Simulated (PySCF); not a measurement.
# Atomic calculation, with input and output: Co²⁺

- system: Co²⁺, configuration 1s2 2s2 2p6 3s2 3p6 3d6 4s1, multiplicity 6.
- method: unrestricted B3LYP, aug-cc-pVDZ, non-relativistic, point nucleus (PySCF)

### Input file
```python
from pyscf import gto, scf, dft, mp, cc
import basis_set_exchange as bse
mol = gto.M(atom="Co 0 0 0", charge=2, spin=5, symmetry="D2h",
            basis=gto.basis.parse(bse.get_basis("aug-cc-pVDZ", elements=["Co"], fmt="nwchem")))
mf = dft.UKS(mol, xc="B3LYP")
mf.irrep_nelec = {'Ag': (6, 3), 'B1g': (1, 1), 'B2g': (1, 0), 'B3g': (1, 0), 'B1u': (2, 2), 'B2u': (2, 2), 'B3u': (2, 2)}
mf.kernel()
```

The script is an equivalent of what the driver set up; the driver started from orbitals of its own, so the log can be shorter than this script's would be, and it computed the properties (radii, ⟨L²⟩, response) afterwards. It held the occupations shell by shell, which the script's counts by irreducible representation don't always enforce.

### The program's output (extracts)
```
damping factor = 0
level_shift factor = 0
DIIS = <class 'pyscf.scf.diis.CDIIS'>
diis_start_cycle = 1
diis_space = 10
diis_damp = 0
SCF conv_tol = 1e-09
SCF conv_tol_grad = None
number electrons alpha = 15  beta = 10
XC functionals = B3LYP
    P. J. Stephens, F. J. Devlin, C. F. Chabalowski, and M. J. Frisch.,  J. Phys. Chem. 98, 11623 (1994)
cycle= 1 E= -1381.62727003738  delta_E= -0.00505  |g|= 0.0436  |ddm|= 0.406
cycle= 2 E= -1381.62730118417  delta_E= -3.11e-05  |g|= 0.0417  |ddm|= 0.183
cycle= 3 E= -1381.62767282554  delta_E= -0.000372  |g|= 0.000876  |ddm|= 0.0836
cycle= 4 E= -1381.62767303421  delta_E= -2.09e-07  |g|= 6.02e-05  |ddm|= 0.00259
cycle= 5 E= -1381.62767303592  delta_E= -1.71e-09  |g|= 3.85e-06  |ddm|= 0.000227
cycle= 6 E= -1381.62767303593  delta_E= -6.59e-12  |g|= 9.64e-08  |ddm|= 1.27e-05
converged SCF energy = -1381.62767303593  <S^2> = 8.7509644  2S+1 = 6.0003214
```

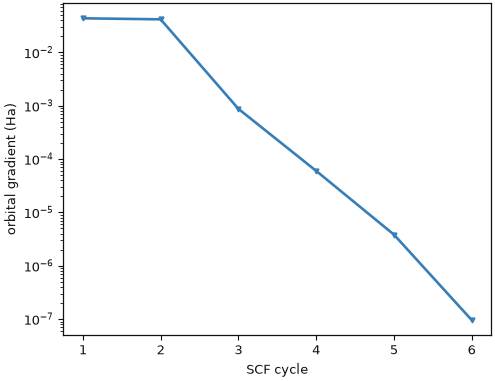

Convergence: orbital gradient against the SCF cycle. The residual falls almost steadily, with no more than small rises or pauses. It goes from 0.044 to 9.6×10⁻⁸ in 6 steps.

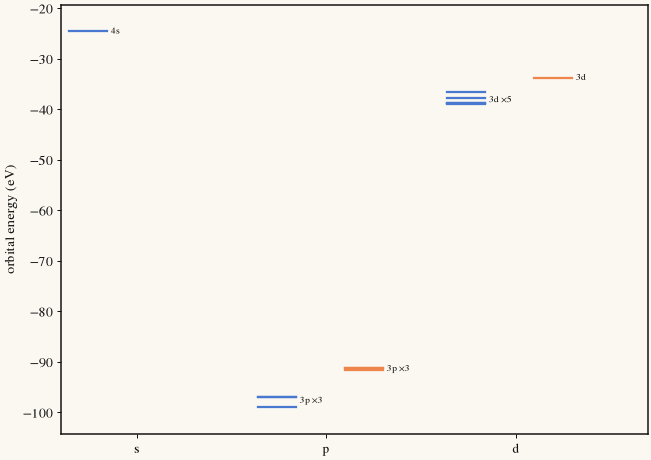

Orbital energies of the mean field, from the top down to −99.0 eV, by angular momentum, α spin at the left of each column and β at the right; ×n counts the orbitals under one label. Empty levels that the record names by l alone aren't drawn. The highest filled orbital is 4s α at −24.5 eV, the lowest empty one d β at −29.0 eV.

### Results in brief

- outcome: converged
- total energy: −1381.6277 hartree
- kinetic energy: 1380.0550 hartree
- ⟨S²⟩: 8.751
- ⟨L²⟩: 6.01
- SCF iterations: 6
- hardware: 1 CPU thread, shared host
- CPU time: 1.1 s (integrals apart)

### Remarks

This is not the ground configuration of the species.
